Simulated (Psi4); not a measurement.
# C2H3S (SMILES C[C]=S): UM06-2X/aug-cc-pVDZ

What is the vertical ionisation energy of C2H3S at UM06-2X/aug-cc-pVDZ? 

Program for the calculation: Psi4 1.11.

1 further run of the same task is left out (set aside as unsound or not needed).

## 1. Starting point

C2H3S: 6 atoms, total charge 0, spin state doublet. SMILES: `C[C]=S`. Geometry: relaxed at GFN2-xTB.

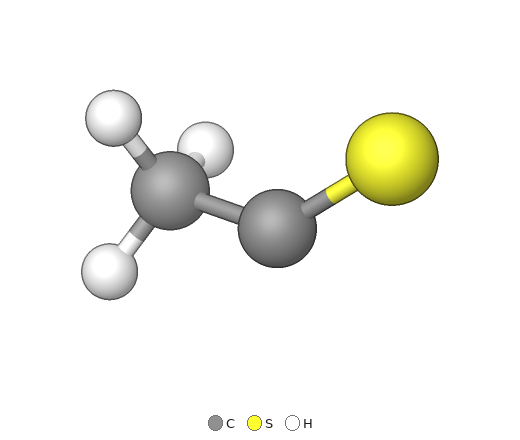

Viewed from a chosen angle; carbon grey, sulfur yellow, hydrogen white.

## 2. Energy and forces at UM06-2X/aug-cc-pVDZ

The input, c2h3s.py:

```python
import psi4

psi4.set_memory(1600000000)
psi4.set_num_threads(1)
psi4.set_output_file('output.dat', False)

m = psi4.geometry("""
0 2
C     -0.346380     0.309820    -0.233500
C      0.206870    -0.890160     0.383440
S      1.579630    -1.298300     1.037820
H     -1.386870     0.160740    -0.523040
H      0.233690     0.564840    -1.123230
H     -0.286940     1.153060     0.458510
symmetry c1
""")

options = {'basis': 'aug-cc-pVDZ', 'reference': 'uks', 'puream': True, 'e_convergence': 1e-09, 'd_convergence': 1e-08, 'scf_type': 'pk', 'dft_radial_points': 99, 'dft_spherical_points': 590, 'maxiter': 200}
psi4.set_options(options)

e = psi4.gradient('m06-2x')
print('gradient / Eh bohr^-1')
print(e.np.round(6))
for k, v in sorted(psi4.core.scalar_variables().items()):
    print(f'{k:45s} {v:18.10f}')
```

Run with:

```
$ python c2h3s.py
```

output.dat:

```text
[...]
  Running in c1 symmetry.
[...]
  Nuclear repulsion =   85.236476579974166
[...]
  Multiplicity = 2
[...]
  Nalpha       = 16
  Nbeta        = 15
[...]
    Number of basis functions: 100
[...]
   @UKS iter   1:  -475.84342788124951   -2.34164e-01   6.55525e-03 ADIIS/DIIS
[...]
   @UKS iter  15:  -476.07966195310388   -7.90124e-12   7.12875e-09 DIIS
[...]
   @S^2 Observed:                7.581776698E-01
[...]
    Orbital Energies [Eh]
    ---------------------
    Alpha Occupied:
       1A    -89.937200     2A    -10.623348     3A    -10.575042
       4A     -8.280990     5A     -6.199254     6A     -6.196156
       7A     -6.195758     8A     -0.928044     9A     -0.825728
      10A     -0.606437    11A     -0.519665    12A     -0.516290
      13A     -0.477262    14A     -0.381230    15A     -0.366668
      16A     -0.237969
    Alpha Virtual:
      17A     -0.045397    18A     -0.003929    19A      0.020977
      20A      0.021344    21A      0.029612    22A      0.044934
      23A      0.085511    24A      0.087324    25A      0.091947
[...]
  @UKS Final Energy:  -476.07966195310388
   => Energetics <=
    Nuclear Repulsion Energy =             85.2364765799741662
    One-Electron Energy =                -822.7413703083697101
    Two-Electron Energy =                 279.3036748186421505
    DFT Exchange-Correlation Energy =     -17.8784430433504191
    Empirical Dispersion Energy =           0.0000000000000000
    VV10 Nonlocal Energy =                  0.0000000000000000
    Total Energy =                       -476.0796619531038800
[...]
 Multipole Moments:
 ------------------------------------------------------------------------------------
     Multipole            Electronic (a.u.)      Nuclear  (a.u.)        Total (a.u.)
 ------------------------------------------------------------------------------------
 L = 1.  Multiply by 2.5417464519 to convert [e a0] to [Debye]
 Dipole X            :          3.2724433           -3.5881840           -0.3157406
 Dipole Y            :         -3.3145364            3.9682864            0.6537500
 Dipole Z            :          2.3651978           -2.7117238           -0.3465259
 Magnitude           :                                                    0.8044634
[...]
  -Total Gradient:
     Atom            X                  Y                   Z
    ------   -----------------  -----------------  -----------------
       1        0.008941392423    -0.005409996727     0.004402134167
       2       -0.006280499594     0.009323410239    -0.005125521205
       3       -0.002019359970     0.001528505878    -0.001454324054
       4        0.003666012390    -0.001029401558     0.001695385829
       5       -0.003224320720    -0.000909584930     0.003850769593
       6       -0.001089587392    -0.003526045467    -0.003362694082
[...]
```

Standard output:

```text
gradient / Eh bohr^-1
[[ 0.008941 -0.00541   0.004402]
 [-0.00628   0.009323 -0.005126]
 [-0.002019  0.001529 -0.001454]
 [ 0.003666 -0.001029  0.001695]
 [-0.003224 -0.00091   0.003851]
 [-0.00109  -0.003526 -0.003363]]
CURRENT ENERGY                                   -476.0796619531
CURRENT REFERENCE ENERGY                         -476.0796619531
DD SOLVATION ENERGY                                 0.0000000000
DFT FUNCTIONAL TOTAL ENERGY                      -476.0796619531
DFT TOTAL ENERGY                                 -476.0796619531
DFT VV10 ENERGY                                     0.0000000000
DFT XC ENERGY                                     -17.8784430434
GRID ELECTRONS ALPHA                               16.0000000826
GRID ELECTRONS BETA                                15.0000000606
GRID ELECTRONS TOTAL                               31.0000001432
NUCLEAR REPULSION ENERGY                           85.2364765800
ONE-ELECTRON ENERGY                              -822.7413703084
PCM POLARIZATION ENERGY                             0.0000000000
PE ENERGY                                           0.0000000000
SCF ITERATION ENERGY                             -476.0796619531
SCF ITERATIONS                                     15.0000000000
SCF TOTAL ENERGY                                 -476.0796619531
TWO-ELECTRON ENERGY                               279.3036748186
XC GRID RADIAL POINTS                              99.0000000000
XC GRID SPHERICAL POINTS                          590.0000000000
XC GRID TOTAL POINTS                           337368.0000000000
```

Wall time 2.3 min (1 thread of Intel Xeon Platinum 8375C at 2.90GHz (Ice Lake), shared host); peak memory 0.84 GiB.

## 3. The singlet cation at the same level

The input, input.inp:

```
memory 1600 mb

molecule m {
  1 1
  C     -0.65456334     0.58547495    -0.44125105
  C      0.39092764    -1.68215861     0.72459659
  S      2.98506808    -2.45343143     1.96119557
  H     -2.62080447     0.30375458    -0.98840235
  H      0.44161010     1.06739290    -2.12259707
  H     -0.54223801     2.17896761     0.86645833
  units bohr
  symmetry c1
  no_reorient
  no_com
}

set reference rks
set puream true
set e_convergence 1e-09
set d_convergence 1e-08
set scf_type pk
set dft_radial_points 99
set dft_spherical_points 590

E = gradient('m06-2x/aug-cc-pVDZ')
print_variables()
```

Run with:

```
$ psi4 -i input.inp -o input.out -n 1
```

input.out:

```text
[...]
  Running in c1 symmetry.
[...]
  Nuclear repulsion =   85.236476514328089
[...]
  Multiplicity = 1
[...]
  Nalpha       = 15
  Nbeta        = 15
[...]
    Number of basis functions: 100
[...]
   @RKS iter   1:  -475.61949575198486   -1.02321e-02   5.64273e-03 DIIS/ADIIS
[...]
   @RKS iter  12:  -475.79206277035928   -4.49063e-12   6.48393e-09 DIIS
[...]
    Orbital Energies [Eh]
    ---------------------
    Doubly Occupied:
       1A    -90.252522     2A    -10.944392     3A    -10.809017
       4A     -8.592504     5A     -6.509307     6A     -6.506332
       7A     -6.506083     8A     -1.196178     9A     -1.074927
      10A     -0.850655    11A     -0.748253    12A     -0.744148
      13A     -0.733593    14A     -0.628093    15A     -0.624053
[...]
  @RKS Final Energy:  -475.79206277035928
   => Energetics <=
    Nuclear Repulsion Energy =             85.2364765143280891
    One-Electron Energy =                -814.2003188740956148
    Two-Electron Energy =                 270.8883156629580071
    DFT Exchange-Correlation Energy =     -17.7165360735497117
    Empirical Dispersion Energy =           0.0000000000000000
    VV10 Nonlocal Energy =                  0.0000000000000000
    Total Energy =                       -475.7920627703592800
[...]
 Multipole Moments:
 ------------------------------------------------------------------------------------
     Multipole            Electronic (a.u.)      Nuclear  (a.u.)        Total (a.u.)
 ------------------------------------------------------------------------------------
 L = 1.  Multiply by 2.5417464519 to convert [e a0] to [Debye]
 Dipole X            :        -42.3139453           43.4578427            1.1438974
 Dipole Y            :         41.3640877          -42.2848897           -0.9208020
 Dipole Z            :        -30.0917745           30.8346613            0.7428868
 Magnitude           :                                                    1.6456787
[...]
  -Total Gradient:
     Atom            X                  Y                   Z
    ------   -----------------  -----------------  -----------------
       1        0.035890432545     0.013579824704     0.008812639122
       2       -0.105895643852    -0.026079911501    -0.031314322614
       3        0.071503561265     0.008908308860     0.023912178845
       4        0.005696639317    -0.002554952243     0.002961268927
       5       -0.005762634637     0.005244164821     0.005165942986
       6       -0.001445802017     0.000891771102    -0.009544144428
[...]
```

Wall time 81 s (1 thread of Intel Xeon Platinum 8375C at 2.90GHz (Ice Lake), shared host); peak memory 0.84 GiB.

## 4. Results

Level: UM06-2X/aug-cc-pVDZ.

| quantity | value |
| --- | --- |
| doublet C2H3S: total energy | -476.07966 Eh |
| doublet C2H3S: dipole moment | 2.04 D |
| doublet C2H3S: HOMO energy (highest over α and β) | -6.48 eV |
| doublet C2H3S: LUMO energy (lowest over α and β) | -1.32 eV |
| doublet C2H3S: ⟨S²⟩ | 0.758 |
| doublet C2H3S: largest force on an atom | 0.635 eV/Å |
| singlet cation: total energy | -475.79206 Eh |
| singlet cation: HOMO energy | -16.98 eV |
| singlet cation: LUMO energy | -9.24 eV |
| singlet cation: HOMO–LUMO gap | 7.74 eV |
| singlet cation: largest force on an atom | 5.835 eV/Å |
| vertical ionisation energy (to the singlet cation) | 7.826 eV |

What this shows: The vertical ionisation energy comes to 7.83 eV (755 kJ/mol). The largest force (doublet C2H3S) is 0.64 eV/Å: the shape isn't a stationary point for this species at this level. Only the singlet of the ionised species was computed; a triplet could lie lower.
